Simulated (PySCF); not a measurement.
## Spin–spin coupling calculation of H₄F₄

H₄F₄, SMILES F.F.F.F, computed with B3LYP/pcJ-1 indirect spin-spin coupling, non-relativistic, gas phase (PySCF 2.14.0).

The geometry comes from this level: PBE0-D3(BJ)/def2-TZVPD. Figures and captions count atoms from 1; the log counts them from 0 in places.

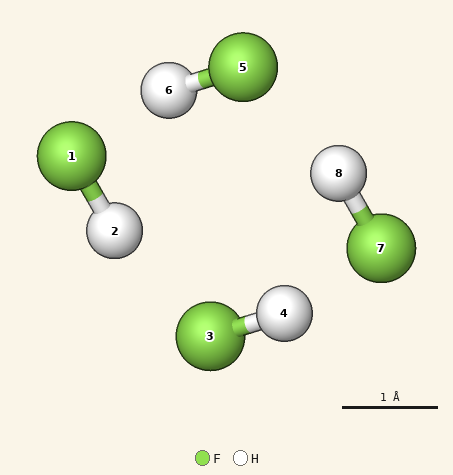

Figure 1. The structure (ball-and-stick view, seen at a tilt; atoms are numbered from 1 in the order of the input). Bond lengths as drawn: F–H 0.96 Å.

Input:
```
{"job": {"kind": "j", "xc": "B3LYP", "basis": "pcJ-1"}, "charge": 0, "multiplicity": 1, "parts": [{"atoms": "0-1", "charge": 0, "multiplicity": 1}, {"atoms": "2-3", "charge": 0, "multiplicity": 1}, {"atoms": "4-5", "charge": 0, "multiplicity": 1}, {"atoms": "6-7", "charge": 0, "multiplicity": 1}]}
F     -1.256920     0.625487     0.046373
H     -1.057400    -0.304377     0.181965
F     -0.513066    -1.730688     0.086172
H      0.085305    -1.711310    -0.665191
F      0.167163     1.041423    -1.929555
H     -0.425309     1.024382    -1.173495
F      0.924486    -1.310018    -1.878904
H      0.721053    -0.381389    -2.017459
```

The first line tells a small driver script what to run in PySCF; the rest is the geometry in Å.

Command:
```bash
OMP_NUM_THREADS=1 python <driver script> task.json out
```

Log:
```
coarse grid: 6824 points
cycle   1  E = -401.6967089597  dE = -5.388e-02  |g| = 9.045e-01  |ddm| = 1.455e+00
cycle   2  E = -401.6375006919  dE =  5.921e-02  |g| = 1.169e+00  |ddm| = 7.935e-01
cycle   3  E = -401.8113983987  dE = -1.739e-01  |g| = 3.701e-02  |ddm| = 4.394e-01
cycle   4  E = -401.8115787408  dE = -1.803e-04  |g| = 5.959e-03  |ddm| = 1.718e-02
cycle   5  E = -401.8115828143  dE = -4.074e-06  |g| = 1.900e-04  |ddm| = 2.296e-03
final grid: 67904 points
cycle   6  E = -401.8343509069  dE = -2.072e-04  |g| = 2.709e-03  |ddm| = 1.457e-02
cycle   7  E = -401.8343512911  dE = -3.842e-07  |g| = 1.500e-03  |ddm| = 1.442e-03
cycle   8  E = -401.8343514791  dE = -1.880e-07  |g| = 8.367e-04  |ddm| = 8.257e-04
cycle   9  E = -401.8343515634  dE = -8.434e-08  |g| = 5.719e-05  |ddm| = 3.182e-04
cycle  10  E = -401.8343515639  dE = -4.309e-10  |g| = 8.236e-06  |ddm| = 2.563e-05
converged SCF energy = -401.8343515639

Indirect spin-spin couplings (Hz)
  i      j    bonds     total        FC       PSO       DSO        SD
  0 F    1 H    1    380.885   270.582   118.811     2.327   -10.835
  0 F    2 F   99    -37.095    16.433   -83.974     0.007    30.438
  0 F    3 H   99     -2.369    -2.762     1.076    -0.462    -0.221
  0 F    4 F   99    -37.008    16.558   -84.006     0.007    30.433
  0 F    5 H   99    -61.196   -64.595    -4.881     5.184     3.097
  0 F    6 F   99     -6.610    -3.876    -2.497    -0.303     0.067
  1 H    2 F   99    -61.125   -64.526    -4.878     5.182     3.096
  1 H    4 F   99     -2.365    -2.760     1.077    -0.464    -0.218
  2 F    3 H    1    380.659   270.407   118.765     2.329   -10.841
  2 F    4 F   99     -6.623    -3.882    -2.499    -0.303     0.060
  2 F    6 F   99    -37.048    16.530   -84.028     0.007    30.444
  2 F    7 H   99     -2.366    -2.762     1.077    -0.463    -0.218
  3 H    6 F   99    -61.215   -64.616    -4.881     5.184     3.097
  4 F    5 H    1    380.749   270.485   118.775     2.328   -10.840
  4 F    6 F   99    -37.029    16.524   -84.009     0.007    30.449
  4 F    7 H   99    -61.181   -64.579    -4.880     5.183     3.095
  5 H    6 F   99     -2.368    -2.761     1.077    -0.463    -0.220
  6 F    7 H    1    380.738   270.477   118.773     2.328   -10.839

== part 1 alone, relaxed ==
coarse grid: 1712 points
cycle   1  E = -100.3926312101  dE = -3.112e-02  |g| = 5.285e-01  |ddm| = 6.930e-01
cycle   2  E = -100.3650971553  dE =  2.753e-02  |g| = 7.303e-01  |ddm| = 5.189e-01
cycle   3  E = -100.4349435888  dE = -6.985e-02  |g| = 2.145e-02  |ddm| = 2.798e-01
cycle   4  E = -100.4350081454  dE = -6.456e-05  |g| = 4.187e-03  |ddm| = 1.050e-02
cycle   5  E = -100.4350101385  dE = -1.993e-06  |g| = 7.822e-05  |ddm| = 1.451e-03
final grid: 16976 points
cycle   6  E = -100.4417518904  dE = -4.283e-05  |g| = 2.609e-03  |ddm| = 5.348e-03
cycle   7  E = -100.4417514185  dE =  4.719e-07  |g| = 3.191e-03  |ddm| = 2.150e-03
cycle   8  E = -100.4417526918  dE = -1.273e-06  |g| = 1.491e-04  |ddm| = 1.206e-03
cycle   9  E = -100.4417526942  dE = -2.360e-09  |g| = 1.067e-05  |ddm| = 5.155e-05
cycle  10  E = -100.4417526942  dE = -1.677e-11  |g| = 1.467e-06  |ddm| = 5.885e-06
converged SCF energy = -100.4417526942

Indirect spin-spin couplings (Hz)
  i      j    bonds     total        FC       PSO       DSO        SD
  0 F    1 H    1    362.298   150.996   218.153     0.319    -7.170
```

Key numbers:

```csv
quantity,value
outcome,converged
total energy,−401.834352 hartree
HOMO,−11.86 eV
LUMO,0.77 eV
dipole moment,0.01 D
hardware,"1 CPU thread, shared host"
wall time,22 s
peak memory,0.67 GiB
```

Hardware used: one thread of Arm Neoverse N1. The machine was shared with other jobs.
